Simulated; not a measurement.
# interstitial Cu in Si: molecular dynamics

Purpose: to see whether the interstitial stays in its void or moves on. The start is relaxed first. Runs: 150 steps of 3 fs under a Nosé-Hoover thermostat at 600 K; 200 steps of 2 fs at constant energy, with velocities drawn for 840 K. The host cell (diamond) has 16 atoms, cell charge +1; the extra atom is the last.

Method: DFT PBE, plane waves, PAW, scalar-relativistic, no spin polarisation.

## 1. Starting point

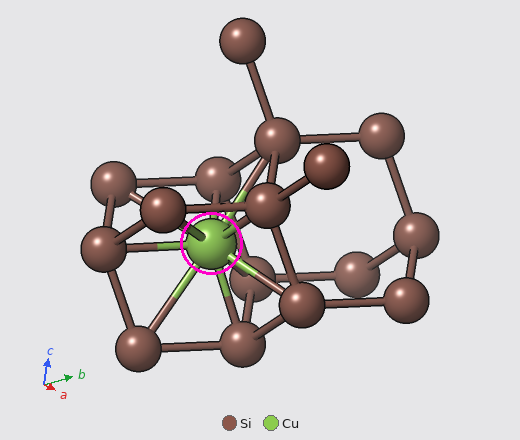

Start, viewed slightly off an axis; silicon brown, copper green. Each atom of the cell is drawn once, at one copy chosen for all pictures, so bonds across the cell's faces may be missing. Ringed: Cu17.

Its coordinates follow in the input file.

## 2. Preparing the start

The input, input.yaml:

```yaml
crystal:
  lattice:
    - [0.0, 5.43, 5.43]
    - [5.43, 0.0, 5.43]
    - [5.43, 5.43, 0.0]
  atoms:
    - { symbol: Si, position: [0.0, 0.0, 0.0] }
    - { symbol: Si, position: [0.125, 0.125, 0.125] }
    - { symbol: Si, position: [0.0, 0.0, 0.5] }
    - { symbol: Si, position: [0.125, 0.125, 0.625] }
    - { symbol: Si, position: [0.0, 0.5, 0.0] }
    - { symbol: Si, position: [0.125, 0.625, 0.125] }
    - { symbol: Si, position: [0.0, 0.5, 0.5] }
    - { symbol: Si, position: [0.125, 0.625, 0.625] }
    - { symbol: Si, position: [0.5, 0.0, 0.0] }
    - { symbol: Si, position: [0.625, 0.125, 0.125] }
    - { symbol: Si, position: [0.5, 0.0, 0.5] }
    - { symbol: Si, position: [0.625, 0.125, 0.625] }
    - { symbol: Si, position: [0.5, 0.5, 0.0] }
    - { symbol: Si, position: [0.625, 0.625, 0.125] }
    - { symbol: Si, position: [0.5, 0.5, 0.5] }
    - { symbol: Si, position: [0.625, 0.625, 0.625] }
    - { symbol: Cu, position: [0.3713383, 0.8866129, 0.8735609] }
total_charge: 1
basis:
  ecutwfc: 420.0
kpoints:
  mp_grid: { grid: [2, 2, 2] }
hamiltonian:
  xc: pbe
  pseudopotentials: { kind: paw, paw: { folder: soft_1 } }
scf:
  occupations: { method: fermi_dirac, width: 0.05 }
  lower_state_search: "off"
relax:
  f_tol: 0.08
  max_steps: 25
  adjacent_minimum: "off"
```

Run with:

```console
> dft run input.yaml --threads 1 --pin off --max-ram 3072MiB --backend cpu --events-out ev --progress --plain --runs-dir out
```

Output (excerpt; [...] marks lines left out):

```text
Warning: RAYON_NUM_THREADS=1 ignored (pool sized by the plan → 1); use --threads N
[...]
Pseudopotentials: kind: paw
Pseudopotential: Si, paw, valence charge 4, recommended cutoff 420 eV (normal), <dir>
Pseudopotential: Cu, paw, valence charge 19, recommended cutoff 420 eV (normal), <dir>
Functional definition: PBE
[...]
Crystal: 17 atoms, lattice volume = 320.206 Å³
Basis set: ecut = 420 eV, 6231 PW (Γ), exchange–correlation on 108×108×108 points (8 copies of the dense FFT grid, shifted against one another)
Bands: 58, of which v1, the nominal top of the filled ones, is band 41 counted from 1 (40 counted from 0)
Symmetry: 1 space group operations
Space group: P1 (ITA 1), of the structure as read, at distance tolerance 6.8e-5 Å
k-points: 8
[...]
SCF iter   1: F=—  HF=-16804.489653 eV  |F-HF|=—  |Δ(HF+E_count)|=         —  Δρ=5.21e-2  dr2=9.67e0  ethr=3.10e-3  ⟨swp⟩=12.0  Hψ=2835  notcnv=0  defer=13
[...]
relax step   1: F+E_penalty+E_count = -16802.42690866 eV  Δ(F+E_penalty+E_count) = +0.000e0 eV  max|allowed force component| = 6.701e-1 eV/Å  Δτ_max = 0.0000 Å  (8 SCF iters, dr2 threshold 1.00e-4 eV, accepted)
[...]
relax step   5: F+E_penalty+E_count = -16802.53989272 eV  Δ(F+E_penalty+E_count) = -8.494e-4 eV  max|allowed force component| = 4.723e-2 eV/Å  Δτ_max = 0.0164 Å  (6 SCF iters, accepted)
[...]
relax step   6: F+E_penalty+E_count = -16802.54114640 eV  Δ(F+E_penalty+E_count) = -1.254e-3 eV  max|allowed force component| = 7.975e-2 eV/Å  Δτ_max = 0.0222 Å  (7 SCF iters, accepted)
SCF iter   1: F=—  HF=-16802.555192 eV  |F-HF|=—  |Δ(HF+E_count)|=         —  Δρ=8.67e-3  dr2=1.66e-1  ethr=2.12e-3  ⟨swp⟩=5.4  Hψ=1696  notcnv=0  defer=48
[...]
```

## 3. More of the same log: start relaxed

Output, continued:

```text
SCF iter   2: F=—  HF=-16802.539093 eV  |F-HF|=—  |Δ(HF+E_count)|=   1.61e-2  Δρ=4.93e-3  dr2=5.29e-2  ethr=2.02e-4  ⟨swp⟩=2.2  Hψ=573  notcnv=0  defer=51
SCF iter   3: F=—  HF=-16802.535369 eV  |F-HF|=—  |Δ(HF+E_count)|=   3.72e-3  Δρ=1.85e-3  dr2=7.07e-3  ethr=6.45e-5  ⟨swp⟩=2.5  Hψ=680  notcnv=0  defer=51
SCF iter   4: F=—  HF=-16802.534035 eV  |F-HF|=—  |Δ(HF+E_count)|=   1.33e-3  Δρ=3.31e-4  dr2=2.89e-4  ethr=8.62e-6  ⟨swp⟩=2.0  Hψ=737  notcnv=0  defer=51
SCF iter   5: F=—  HF=-16802.534050 eV  |F-HF|=—  |Δ(HF+E_count)|=   1.53e-5  Δρ=9.01e-5  dr2=2.23e-5  ethr=3.53e-7  ⟨swp⟩=2.0  Hψ=730  notcnv=0  defer=51
SCF iter   6: F=—  HF=-16802.534004 eV  |F-HF|=—  |Δ(HF+E_count)|=   4.61e-5  Δρ=2.19e-5  dr2=2.15e-6  ethr=2.72e-8  ⟨swp⟩=2.0  Hψ=709  notcnv=0  defer=51
SCF iter   7: F=—  HF=-16802.534006 eV  |F-HF|=—  |Δ(HF+E_count)|=   1.85e-6  Δρ=6.67e-6  dr2=2.00e-7  ethr=2.62e-9  ⟨swp⟩=2.4  Hψ=726  notcnv=0  defer=51
SCF iter   8: F=-16802.534006 eV  HF=-16802.534006 eV  |F-HF|=2.55e-9  |Δ(HF+E_count)|=   2.17e-7  Δρ=1.17e-6  dr2=6.78e-9  ethr=1.22e-10  ⟨swp⟩=4.2  Hψ=1453  notcnv=0
SCF 7 converged in 8 iterations: F = -16802.534006 eV  dr2 = 6.78e-9
relax step   7: F+E_penalty+E_count = -16802.53400624 eV  Δ(F+E_penalty+E_count) = +7.140e-3 eV  max|allowed force component| = 1.743e-1 eV/Å  Δτ_max = 0.1951 Å  (8 SCF iters, rejected (line search))
SCF iter   1: F=—  HF=-16802.555999 eV  |F-HF|=—  |Δ(HF+E_count)|=         —  Δρ=6.31e-3  dr2=8.30e-2  ethr=9.05e-4  ⟨swp⟩=5.0  Hψ=1401  notcnv=0  defer=50
preconditioner: auto → Kerker (q_TF=auto, 2.174 Å⁻¹)  [metal: Δε(μ)=0.048 eV  Ē_g=7.807 eV  σ=0.050 eV  W_gap=0.23  n_scr=58 (ndim 8)  ℏωp=17.9 eV  f_vac=0.000  D(μ)=2.75/eV (n_scr^D=14)]
SCF iter   2: F=—  HF=-16802.551974 eV  |F-HF|=—  |Δ(HF+E_count)|=   4.02e-3  Δρ=4.25e-3  dr2=4.02e-2  ethr=1.01e-4  ⟨swp⟩=2.1  Hψ=725  notcnv=0  defer=53
SCF iter   3: F=—  HF=-16802.553934 eV  |F-HF|=—  |Δ(HF+E_count)|=   1.96e-3  Δρ=4.59e-3  dr2=4.31e-2  ethr=4.90e-5  ⟨swp⟩=2.0  Hψ=787  notcnv=0  defer=53
SCF iter   4: F=—  HF=-16802.546144 eV  |F-HF|=—  |Δ(HF+E_count)|=   7.79e-3  Δρ=2.51e-4  dr2=2.39e-4  ethr=4.90e-5  ⟨swp⟩=2.0  Hψ=614  notcnv=0  defer=54
SCF iter   5: F=—  HF=-16802.546211 eV  |F-HF|=—  |Δ(HF+E_count)|=   6.73e-5  Δρ=2.08e-4  dr2=1.29e-4  ethr=2.91e-7  ⟨swp⟩=2.0  Hψ=742  notcnv=0  defer=57
SCF iter   6: F=—  HF=-16802.546220 eV  |F-HF|=—  |Δ(HF+E_count)|=   8.70e-6  Δρ=5.26e-5  dr2=1.31e-5  ethr=1.58e-7  ⟨swp⟩=2.0  Hψ=576  notcnv=0  defer=57
SCF iter   7: F=—  HF=-16802.546148 eV  |F-HF|=—  |Δ(HF+E_count)|=   7.15e-5  Δρ=3.59e-5  dr2=4.26e-6  ethr=1.60e-8  ⟨swp⟩=3.0  Hψ=703  notcnv=0  defer=57
SCF iter   8: F=—  HF=-16802.546148 eV  |F-HF|=—  |Δ(HF+E_count)|=   3.45e-7  Δρ=9.75e-6  dr2=3.06e-7  ethr=5.19e-9  ⟨swp⟩=2.0  Hψ=578  notcnv=0  defer=57
SCF iter   9: F=-16802.546148 eV  HF=-16802.546148 eV  |F-HF|=1.16e-9  |Δ(HF+E_count)|=   6.56e-8  Δρ=2.29e-6  dr2=1.98e-8  ethr=1.22e-10  ⟨swp⟩=4.4  Hψ=1456  notcnv=0
SCF 8 converged in 9 iterations: F = -16802.546148 eV  dr2 = 1.98e-8
relax step   8: F+E_penalty+E_count = -16802.54614780 eV  Δ(F+E_penalty+E_count) = -5.001e-3 eV  max|allowed force component| = 1.150e-1 eV/Å  Δτ_max = 0.0714 Å  (9 SCF iters, accepted)
SCF iter   1: F=—  HF=-16802.556786 eV  |F-HF|=—  |Δ(HF+E_count)|=         —  Δρ=3.56e-3  dr2=2.86e-2  ethr=3.65e-4  ⟨swp⟩=4.5  Hψ=1284  notcnv=0  defer=64
preconditioner: auto → Kerker (q_TF=auto, 2.174 Å⁻¹)  [metal: Δε(μ)=0.109 eV  Ē_g=7.793 eV  σ=0.050 eV  W_gap=0.50  n_scr=58 (ndim 8)  ℏωp=17.9 eV  f_vac=0.000  D(μ)=2.08/eV (n_scr^D=8)]
SCF iter   2: F=—  HF=-16802.554924 eV  |F-HF|=—  |Δ(HF+E_count)|=   1.86e-3  Δρ=2.29e-3  dr2=1.20e-2  ethr=3.49e-5  ⟨swp⟩=2.0  Hψ=606  notcnv=0  defer=64
SCF iter   3: F=—  HF=-16802.555707 eV  |F-HF|=—  |Δ(HF+E_count)|=   7.83e-4  Δρ=2.62e-3  dr2=1.43e-2  ethr=1.46e-5  ⟨swp⟩=2.0  Hψ=734  notcnv=0  defer=64
SCF iter   4: F=—  HF=-16802.553176 eV  |F-HF|=—  |Δ(HF+E_count)|=   2.53e-3  Δρ=2.91e-4  dr2=2.14e-4  ethr=1.46e-5  ⟨swp⟩=2.0  Hψ=717  notcnv=0  defer=64
SCF iter   5: F=—  HF=-16802.553170 eV  |F-HF|=—  |Δ(HF+E_count)|=   5.90e-6  Δρ=5.01e-5  dr2=2.07e-5  ethr=2.61e-7  ⟨swp⟩=2.0  Hψ=579  notcnv=0  defer=64
SCF iter   6: F=-16802.553170 eV  HF=-16802.553171 eV  |F-HF|=1.06e-6  |Δ(HF+E_count)|=   1.58e-6  Δρ=2.50e-5  dr2=3.54e-6  ethr=1.61e-8  ⟨swp⟩=4.0  Hψ=1396  notcnv=0
SCF 9 converged in 6 iterations: F = -16802.553170 eV  dr2 = 3.54e-6
relax step   9: F+E_penalty+E_count = -16802.55317034 eV  Δ(F+E_penalty+E_count) = -7.023e-3 eV  max|allowed force component| = 1.013e-1 eV/Å  Δτ_max = 0.0971 Å  (6 SCF iters, dr2 threshold 1.32e-5 eV, accepted)
SCF iter   1: F=—  HF=-16802.572788 eV  |F-HF|=—  |Δ(HF+E_count)|=         —  Δρ=4.04e-3  dr2=4.53e-2  ethr=4.61e-4  ⟨swp⟩=4.6  Hψ=1414  notcnv=0  defer=64
preconditioner: auto → Resta (q_TF=auto, 2.174 Å⁻¹)  ε∞=6.2  [insulator: Δε(μ)=0.142 eV  Ē_g=7.793 eV  σ=0.050 eV  W_gap=0.61  n_scr=58 (ndim 8)  ℏωp=17.9 eV  f_vac=0.000  D(μ)=1.70/eV (n_scr^D=0)  ε∞_Penn≈6.2]
SCF iter   2: F=—  HF=-16802.566999 eV  |F-HF|=—  |Δ(HF+E_count)|=   5.79e-3  Δρ=2.01e-3  dr2=9.84e-3  ethr=5.52e-5  ⟨swp⟩=1.1  Hψ=538  notcnv=0  defer=64
SCF iter   3: F=—  HF=-16802.566461 eV  |F-HF|=—  |Δ(HF+E_count)|=   5.38e-4  Δρ=1.31e-3  dr2=3.39e-3  ethr=1.20e-5  ⟨swp⟩=2.1  Hψ=716  notcnv=0  defer=64
SCF iter   4: F=—  HF=-16802.565767 eV  |F-HF|=—  |Δ(HF+E_count)|=   6.95e-4  Δρ=2.31e-4  dr2=1.37e-4  ethr=4.14e-6  ⟨swp⟩=2.0  Hψ=722  notcnv=0  defer=64
SCF iter   5: F=—  HF=-16802.565774 eV  |F-HF|=—  |Δ(HF+E_count)|=   6.92e-6  Δρ=4.32e-5  dr2=8.51e-6  ethr=1.67e-7  ⟨swp⟩=2.1  Hψ=592  notcnv=0  defer=64
SCF iter   6: F=-16802.565774 eV  HF=-16802.565774 eV  |F-HF|=1.07e-7  |Δ(HF+E_count)|=   6.67e-7  Δρ=1.14e-5  dr2=8.41e-7  ethr=9.73e-9  ⟨swp⟩=4.0  Hψ=1382  notcnv=0
SCF 10 converged in 6 iterations: F = -16802.565774 eV  dr2 = 8.41e-7
relax step  10: F+E_penalty+E_count = -16802.56577441 eV  Δ(F+E_penalty+E_count) = -1.260e-2 eV  max|allowed force component| = 7.439e-2 eV/Å  Δτ_max = 0.1500 Å  (6 SCF iters, dr2 threshold 7.97e-6 eV, accepted)
iter 1 solved again at ethr=1.03e-9 eV; its pass at ethr=3.10e-3 eV (dr2=8.41e-7 eV) is discarded
SCF iter   1: F=—  HF=-16802.565768 eV  |F-HF|=—  |Δ(HF+E_count)|=         —  Δρ=1.14e-5  dr2=8.41e-7  ethr=1.03e-9  ⟨swp⟩=1.1  Hψ=1137  notcnv=0  defer=65
preconditioner: auto → Resta (q_TF=auto, 2.174 Å⁻¹)  ε∞=6.2  [insulator: Δε(μ)=0.135 eV  Ē_g=7.801 eV  σ=0.050 eV  W_gap=0.59  n_scr=58 (ndim 8)  ℏωp=17.9 eV  f_vac=0.000  D(μ)=1.76/eV (n_scr^D=0)  ε∞_Penn≈6.2]
SCF iter   2: F=—  HF=-16802.565775 eV  |F-HF|=—  |Δ(HF+E_count)|=   6.95e-6  Δρ=9.42e-6  dr2=3.84e-7  ethr=1.03e-9  ⟨swp⟩=2.9  Hψ=721  notcnv=0  defer=65
SCF iter   3: F=—  HF=-16802.565775 eV  |F-HF|=—  |Δ(HF+E_count)|=   2.47e-7  Δρ=8.53e-6  dr2=1.62e-7  ethr=4.69e-10  ⟨swp⟩=2.1  Hψ=653  notcnv=0  defer=65
iter 4 did not close the SCF: its close was put off for the readings that it lacked (scf_convergence_deferred on its scf_iter line)
SCF iter   4: F=-16802.565775 eV  HF=-16802.565775 eV  |F-HF|=8.73e-11  |Δ(HF+E_count)|=   2.57e-9  Δρ=1.09e-6  dr2=6.02e-9  ethr=1.98e-10  ⟨swp⟩=2.0  Hψ=722  notcnv=0  defer=65
iter 5 did not close the SCF: its close was put off for the readings that it lacked (scf_convergence_deferred on its scf_iter line)
SCF iter   5: F=-16802.565775 eV  HF=-16802.565775 eV  |F-HF|=9.35e-10  |Δ(HF+E_count)|=   3.23e-9  Δρ=5.46e-7  dr2=1.33e-9  ethr=7.34e-12  ⟨swp⟩=2.0  Hψ=578  notcnv=0  defer=65
SCF iter   6: F=-16802.565775 eV  HF=-16802.565775 eV  |F-HF|=1.46e-11  |Δ(HF+E_count)|=   1.18e-9  Δρ=8.44e-8  dr2=3.63e-11  ethr=1.62e-12  ⟨swp⟩=1.0  Hψ=1179  notcnv=0
SCF 11 converged in 6 iterations: F = -16802.565775 eV  dr2 = 3.63e-11
relax step  11: F+E_penalty+E_count = -16802.56577478 eV  Δ(F+E_penalty+E_count) = -3.733e-7 eV  max|allowed force component| = 7.442e-2 eV/Å  Δτ_max = 0.0000 Å  (6 SCF iters, accepted)
SCF converged after 6 iterations
Free energy (F): -16802.565775 eV
Harris-Foulkes:  -16802.565775 eV  (|F-HF|=1.46e-11)
Internal energy: -16802.551562 eV  (E = F + TS)
E sigma→0 (E₀):  -16802.558668 eV
Entropy (-TS):   -0.014213 eV (-0.836 meV/atom)
Fermi energy:    7.110316 eV
--- Per-component energies (eV) ---
  E_band       = -446.245699
  E_kinetic    = 910.153465
  E_local      = -8302.678272  (includes V_loc(G=0)·N_el)
  E_nonlocal   = 1252.229608
  E_hartree    = 3653.204615
  E_xc         = -964.624877
  E_vxc        = -843.470637  (∫ρ·V_xc dr)
  E_paw        = -10001.507030  (= ΣΔE_a)
  E_vpaw       = -768.890475  (= ΣTr[D̂ρ^β])
  E_aug_tail   = 0.001518  (compensation charges beyond the density's cutoff)
  E_ewald      = -3349.330589
  E_smearing   = -0.014213  (= −TS)
  E_closure    = 0.000000  (closes the sum)
  E_deformation_potential = 13.381798  (in the stress; not in F)
  Σ components = -16802.565775   (vs F -16802.565775, Δ=0.00e0)
--- Forces (eV/Å), atoms counted from 1 ---
  atom   1  Si     0.02918970     0.07442351     0.03272622
  atom   2  Si    -0.03693923    -0.03302520     0.00572504
  atom   3  Si     0.00440907    -0.00271008     0.00403391
  atom   4  Si     0.01264724    -0.05181893     0.01463067
  atom   5  Si     0.01353967     0.02652104    -0.02304686
  atom   6  Si    -0.01089672     0.00286285    -0.00807161
  atom   7  Si    -0.01396836     0.00319272    -0.01753597
  atom   8  Si     0.00897126    -0.01549081     0.01265951
  atom   9  Si    -0.00994822    -0.00543926    -0.03709894
  atom  10  Si    -0.02009284    -0.00444677    -0.00536851
  atom  11  Si     0.01899328     0.04496489     0.01660556
  atom  12  Si     0.01140074    -0.03176200    -0.00653451
  atom  13  Si     0.00901622     0.00589177    -0.00447371
  atom  14  Si    -0.01001110     0.00836878    -0.01165040
  atom  15  Si    -0.01743269     0.02438721     0.00984412
  atom  16  Si    -0.00871087     0.00052698    -0.00590548
  atom  17  Cu     0.01983196    -0.04644580     0.02345987
  max |Σ_I F_I| component: 1.11e-6 eV/Å
--- Relaxed structure (11 steps of the walk, 10 accepted, 0 SCFs on fresh bases) ---
  F+E_penalty+E_count = -16802.56577478 eV   max|allowed force component| = 7.442e-2 eV/Å
  atoms:
    - { symbol: Si, position: [-0.014318883633422886, -0.0021385913013447725, 0.006114407560396438] }
    - { symbol: Si, position: [0.12601563110004338, 0.11714455019791492, 0.1356586066180516] }
    - { symbol: Si, position: [0.007777986347249468, -0.02684029648690911, 0.5072469199373474] }
    - { symbol: Si, position: [0.12412831930186394, 0.11289003308467646, 0.6249655549424209] }
    - { symbol: Si, position: [0.000724765525348614, 0.4895886167785742, 0.0029354999140926985] }
    - { symbol: Si, position: [0.1147464035336016, 0.6235621209699096, 0.12894265803605715] }
    - { symbol: Si, position: [0.0032669027407600804, 0.48611651518565385, 0.5017729530155355] }
    - { symbol: Si, position: [0.1319327992365491, 0.6018906131658679, 0.6307087571765726] }
    - { symbol: Si, position: [0.5101504743096482, 0.0049913903788555425, 0.009904865902752191] }
    - { symbol: Si, position: [0.6175193491032545, 0.1571319578223005, 0.12086058358413354] }
    - { symbol: Si, position: [0.5059662896095315, -0.004026100573608304, 0.4887096258310981] }
    - { symbol: Si, position: [0.6358354741514517, 0.11586118106339538, 0.6270822442045629] }
    - { symbol: Si, position: [0.4896307950475892, 0.5283917832491803, -0.011215970252158813] }
    - { symbol: Si, position: [0.627803809736436, 0.6300449251486162, 0.12696805730941108] }
    - { symbol: Si, position: [0.5043855744546673, 0.4885350591074957, 0.4997834448642829] }
    - { symbol: Si, position: [0.6302897622603759, 0.621846496051763, 0.6145972621481786] }
    - { symbol: Cu, position: [0.3554828471750535, 0.9416226461576591, 0.8585254292072653] }
```

Run time: 65 s. Hardware: 1 thread of Arm Neoverse V2, shared host; peak memory 0.56 GiB.

The steps of the relaxation:

| step | energy from step 1 (eV/cell) | largest force component (eV/Å) |
| --- | --- | --- |
| 1 | 0.0000 | 0.6701 |
| 2 | -0.1013 | 0.2192 |
| 3 | -0.1107 | 0.0381 |
| 4 | -0.1121 | 0.0219 |
| 5 | -0.1130 | 0.0472 |
| 6 | -0.1142 | 0.0798 |
| 7x | -0.1071 | 0.1743 |
| 8 | -0.1192 | 0.1150 |
| 9 | -0.1263 | 0.1013 |
| 10 | -0.1389 | 0.0744 |
| 11 | -0.1389 | 0.0744 |

Step 1 is the start. Step 11 solves the same geometry again. 1 step was tried and not accepted (marked x).

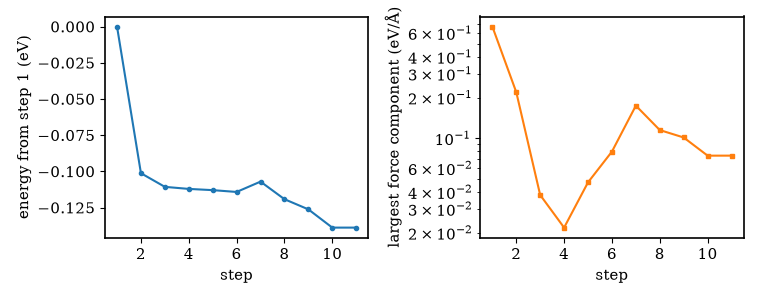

Energy and largest force along the relaxation.

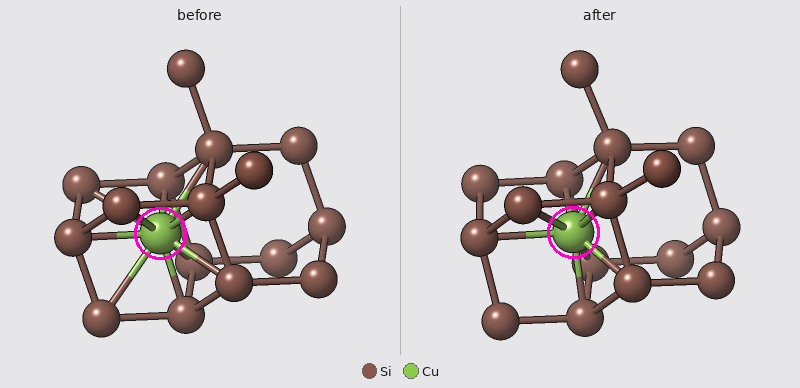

The structure before (left) and after (right), drawn at the same scale. Each atom of the cell is drawn once, at one copy chosen for all pictures, so bonds across the cell's faces may be missing.

Largest move: Cu17, 0.35 Å.

## 4. Run 1

150 steps of 3 fs under a Nosé-Hoover thermostat at 600 K, from the relaxed start.

The input, input.yaml:

```yaml
crystal:
  lattice:
    - [0.0, 5.43, 5.43]
    - [5.43, 0.0, 5.43]
    - [5.43, 5.43, 0.0]
  atoms:
    - { symbol: Si, position: [-0.01431888, -0.00213859, 0.00611441] }
    - { symbol: Si, position: [0.12601563, 0.11714455, 0.13565861] }
    - { symbol: Si, position: [0.00777799, -0.0268403, 0.50724692] }
    - { symbol: Si, position: [0.12412832, 0.11289003, 0.62496555] }
    - { symbol: Si, position: [0.00072477, 0.48958862, 0.0029355] }
    - { symbol: Si, position: [0.1147464, 0.62356212, 0.12894266] }
    - { symbol: Si, position: [0.0032669, 0.48611652, 0.50177295] }
    - { symbol: Si, position: [0.1319328, 0.60189061, 0.63070876] }
    - { symbol: Si, position: [0.51015047, 0.00499139, 0.00990487] }
    - { symbol: Si, position: [0.61751935, 0.15713196, 0.12086058] }
    - { symbol: Si, position: [0.50596629, -0.0040261, 0.48870963] }
    - { symbol: Si, position: [0.63583547, 0.11586118, 0.62708224] }
    - { symbol: Si, position: [0.4896308, 0.52839178, -0.01121597] }
    - { symbol: Si, position: [0.62780381, 0.63004493, 0.12696806] }
    - { symbol: Si, position: [0.50438557, 0.48853506, 0.49978344] }
    - { symbol: Si, position: [0.63028976, 0.6218465, 0.61459726] }
    - { symbol: Cu, position: [0.35548285, 0.94162265, 0.85852543] }
total_charge: 1
basis:
  ecutwfc: 420.0
kpoints:
  mp_grid: { grid: [2, 2, 2] }
hamiltonian:
  xc: pbe
  pseudopotentials: { kind: paw, paw: { folder: soft_1 } }
scf:
  occupations: { method: fermi_dirac, width: 0.05 }
  lower_state_search: "off"
md:
  timestep: 3.0
  n_steps: 150
  ensemble: nvt_nose_hoover
  temperature: 600.0
  initial_velocities: maxwell_boltzmann
  seed: 650218
  nose_hoover: { tau: 100.0, chain_length: 1 }
```

Run with:

```console
> dft run input.yaml --threads 1 --pin off --max-ram 3072MiB --backend cpu --events-out ev --progress --plain --runs-dir out
```

Output (excerpt; [...] marks lines left out):

```text
Warning: md: disabling space-group detection — thermal motion breaks the input geometry's symmetry, so no spatial operation reduces the k-mesh or symmetrises the density; time reversal is kept, so that k and −k are solved as one point where they differ and the mesh holds both, and exact [...]
Warning: RAYON_NUM_THREADS=1 ignored (pool sized by the plan → 1); use --threads N
[...]
Pseudopotentials: kind: paw
Pseudopotential: Si, paw, valence charge 4, recommended cutoff 420 eV (normal), <dir>
Pseudopotential: Cu, paw, valence charge 19, recommended cutoff 420 eV (normal), <dir>
Functional definition: PBE
[...]
md step    14: t =    42.00 fs  T =   352.0 K  F+E_penalty+E_count = -16802.00345308 eV  E_kin = 0.728071 eV  conserved = -16801.31902606 eV  (4 SCF iters)
[...]
md step    21: t =    63.00 fs  T =   226.6 K  F+E_penalty+E_count = -16801.70055706 eV  E_kin = 0.468668 eV  conserved = -16801.31724066 eV  (4 SCF iters)
[...]
md step    28: t =    84.00 fs  T =   224.0 K  F+E_penalty+E_count = -16801.61316298 eV  E_kin = 0.463253 eV  conserved = -16801.31442873 eV  (4 SCF iters)
md step    29: t =    87.00 fs  T =   227.5 K  F+E_penalty+E_count = -16801.60853690 eV  E_kin = 0.470505 eV  conserved = -16801.31398465 eV  (4 SCF iters)
```

## 5. More of the same log: dynamics from the start

The log, continued (excerpt; [...] marks lines left out):

```text
md step    30: t =    90.00 fs  T =   256.0 K  F+E_penalty+E_count = -16801.65572565 eV  E_kin = 0.529427 eV  conserved = -16801.31505224 eV  (7 SCF iters)
[...]
md step    48: t =   144.00 fs  T =   477.5 K  F+E_penalty+E_count = -16801.61166771 eV  E_kin = 0.987647 eV  conserved = -16801.31445984 eV  (5 SCF iters)
[...]
  atom   4  Si    -0.27658307    -0.48789746     1.07447415
  atom   5  Si    -0.46297549     0.01795401     0.63329703
  atom   6  Si    -0.37767606    -0.51380887     0.56204689
  atom   7  Si     0.73714359     1.17932178    -0.35292612
  atom   8  Si    -0.64570724     0.44478374    -0.25904342
[...]
--- MD trajectory: 150 steps, t = 0.0 → 450.0 fs ---
  final state: T = 800.2 K   F+E_penalty+E_count = -16801.66643166 eV   E_kin = 1.654947 eV
  conserved energy: peak-to-peak 2.895e-2 eV (1.703e-3 eV/atom) over 450.0 fs
```

Wall time 13 min (1 thread of Arm Neoverse V2, shared host); peak memory 0.65 GiB.

[end of part 1 of 3]
